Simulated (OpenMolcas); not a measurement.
**CCSD(T)/6-31++G(d,p) (Cholesky decomposition, spherical functions) run of C2H4 (ethylene)**

What is the energy change on altering one bond length of C2H4 (ethylene) at CCSD(T)/6-31++G** (Cholesky decomposition, spherical functions)? 

Program for the calculation: OpenMolcas 26.06.

2 further runs of the same task are left out: 2 set aside as unsound or not needed.

## (1) The structure to begin with

C2H4 has 6 atoms, charge 0, and is taken as a singlet. As SMILES, `C=C`. The coordinates come from a GFN2-xTB relaxation.

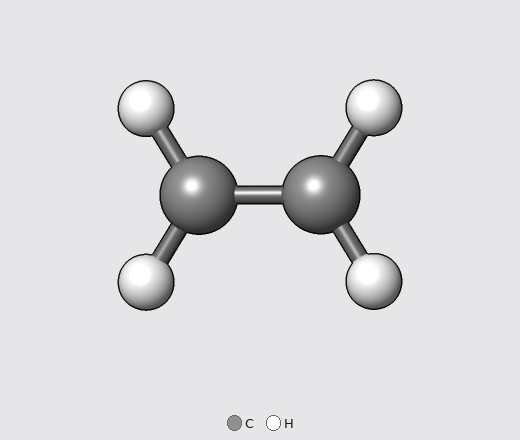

Viewed from a chosen angle; carbon grey, hydrogen white.

## (2) A single-point energy at CCSD(T)/6-31++G(d,p) (Cholesky decomposition, spherical functions)

The input, calc.inp:

```
&GATEWAY
 BasLib = $CurrDir
 Coord
 6
 angstrom
 C       -0.086880      -0.636790      -0.142220
 C        0.086650       0.636720       0.142160
 H        0.031180      -1.409010       0.600400
 H       -0.356240      -0.969850      -1.131230
 H       -0.029250       1.409080      -0.600620
 H        0.354540       0.969850       1.131520
 Basis = 6-31ppGss
 Group = NoSym

&SEWARD
 Low

&SCF
 PrOrbitals = 0

&CHCC
 Frozen = 2

&CHT3
 Frozen = 2
```

The basis set 6-31++G** is read from a file made from the Basis Set Exchange's data (not shown).

Started as:

```sh
$ export MOLCAS_MEM=1860
$ pymolcas calc.inp > calc.log
```

Output:

```text
--- Start Module: gateway ---
[...]
--- Stop Module: gateway /rc=_RC_ALL_IS_WELL_ ---
[...]
      Basis functions           60
[...]
       Convergence after   9 Iterations
[...]
::    Total SCF energy                                -78.0430185778
[...]
      Total spin, S                                     0.0000000000
[...]
      Total electronic charge=   16.000000
      Total            charge=   -0.000000
[...]
      Dipole Moment (debye):
      Origin of the operator (angstrom)=   -0.0001   -0.0000   -0.0000
                   X=  5.2395E-04               Y= -2.2515E-05               Z= -5.4348E-05           Total=  5.2724E-04
      Quadrupole Moment (debye*angstrom):
[...]
--- Start Module: chcc ---
[...]
--- Stop Module: chcc /rc=_RC_ALL_IS_WELL_ ---
[...]
--- Start Module: cht3 ---
[...]
--- Stop Module: cht3 /rc=_RC_ALL_IS_WELL_ ---
[...]
```

Wall time 6.3 s (1 thread of Arm Neoverse V1, shared host); peak memory 0.2 GiB.

## (3) The distorted shape, same level

The input, calc.input:

```
&GATEWAY
  BasLib=$CurrDir
  Coord
  6
  angstrom
  C       -0.173639      -1.273501      -0.284400
  C        0.086650       0.636720       0.142160
  H       -0.055579      -2.045721       0.458220
  H       -0.442999      -1.606561      -1.273410
  H       -0.029250       1.409080      -0.600620
  H        0.354540       0.969850       1.131520
  Basis=6-31ppGss
  Group=NoSym

&SEWARD
  Low

&SCF
  PrOrbitals=0

&CHCC
  Frozen=2

&CHT3
  Frozen=2
```

The basis set 6-31++G** is read from a file made from the Basis Set Exchange's data (not shown).

Started as:

```sh
$ export MOLCAS_MEM=1860
$ pymolcas calc.input > calc.log
```

Output:

```text
--- Start Module: gateway ---
[...]
--- Stop Module: gateway /rc=_RC_ALL_IS_WELL_ ---
[...]
      Basis functions           60
[...]
       Convergence after  10 Iterations
[...]
::    Total SCF energy                                -77.8346857933
[...]
      Total spin, S                                     0.0000000000
[...]
      Total electronic charge=   16.000000
      Total            charge=   -0.000000
[...]
      Dipole Moment (debye):
      Origin of the operator (angstrom)=   -0.0435   -0.3184   -0.0711
                   X=  6.1561E-04               Y=  1.2670E-03               Z=  3.2787E-04           Total=  1.4463E-03
      Quadrupole Moment (debye*angstrom):
[...]
--- Start Module: chcc ---
[...]
--- Stop Module: chcc /rc=_RC_ALL_IS_WELL_ ---
[...]
--- Start Module: cht3 ---
[...]
--- Stop Module: cht3 /rc=_RC_ALL_IS_WELL_ ---
[...]
```

Wall time 8.7 s (1 thread of Arm Neoverse V1, shared host); peak memory 0.2 GiB.

## (4) Summary of results

At CCSD(T)/6-31++G** (Cholesky decomposition, spherical functions), 2 core orbitals frozen:

| quantity | value |
| --- | --- |
| first shape: total energy | -78.35798 Eh |
| first shape: dipole moment (mean-field density) | 0.00 D |
| first shape: HOMO energy (Hartree–Fock orbitals) | -10.33 eV |
| first shape: LUMO energy (Hartree–Fock orbitals) | 1.35 eV |
| first shape: HOMO–LUMO gap (Hartree–Fock orbitals) | 11.68 eV |
| first shape: correlation energy (2 core orbitals frozen) | -315.0 mEh |
| first shape: (T) correction | -9.86 mEh |
| distorted shape: total energy | -78.20846 Eh |
| distorted shape: dipole moment (mean-field density) | 0.00 D |
| distorted shape: HOMO energy (Hartree–Fock orbitals) | -7.74 eV |
| distorted shape: LUMO energy (Hartree–Fock orbitals) | 0.77 eV |
| distorted shape: HOMO–LUMO gap (Hartree–Fock orbitals) | 8.51 eV |
| distorted shape: correlation energy (2 core orbitals frozen) | -373.8 mEh |
| distorted shape: (T) correction | -23.24 mEh |
| energy change with the C1–C2 bond stretched from 1.316 to 1.974 Å | 4.069 eV |

**Reading.** With the C1–C2 bond stretched from 1.316 to 1.974 Å the energy rises by 4.07 eV (94 kcal/mol). The first shape isn't relaxed at this level, so the change isn't measured from a minimum. A restricted reference can't describe the breaking bond well at this length. The triples (first shape) make up 3.1 % of the correlation energy. Mulliken charges (distorted shape) of the mean-field density run from -0.28 on C1 to +0.14 on H4; in a basis this large or diffuse they mean little. The triples (distorted shape) make up 6.2 % of the correlation energy.
